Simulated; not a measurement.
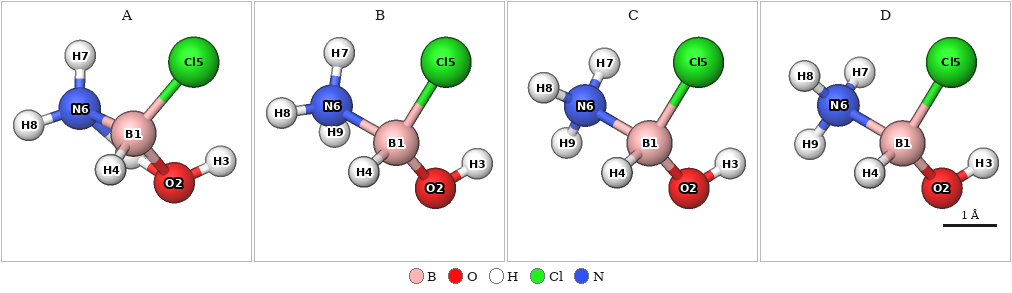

4 geometries from a converged minimum-energy path of BNH$_{5}$OCl, shuffled. The picture is a ball-and-stick view, seen from a free direction.

Computed with RKS PBE-D4/6-31G*. Run with 9 movable images; climbing image; force threshold 0.03 eV/Å; iteration limit 60; starting path through a guess of the saddle point.

### One of them is the converged climbing image. Which?

A. In order along the path, whose images run from 0 to 10: D (image 0, 0.0 kJ/mol), C (image 1, +1.1 kJ/mol), B (image 3, +5.6 kJ/mol), A (image 6, +99.3 kJ/mol). Breaking: B1–O2 (1.41 → 1.62 at the top → 2.82 Å), N6–H9 (1.03 → 1.43 at the top → 2.47 Å). Forming: O2–H9 (2.70 → 1.17 at the top → 0.98 Å).

Of two timed runs behind this, the shorter took 36 s of wall time and the longer 1.8 min, on one thread of Intel Xeon 6975P-C (Granite Rapids). The hosts were shared, so the times are rough. The program was a development build.
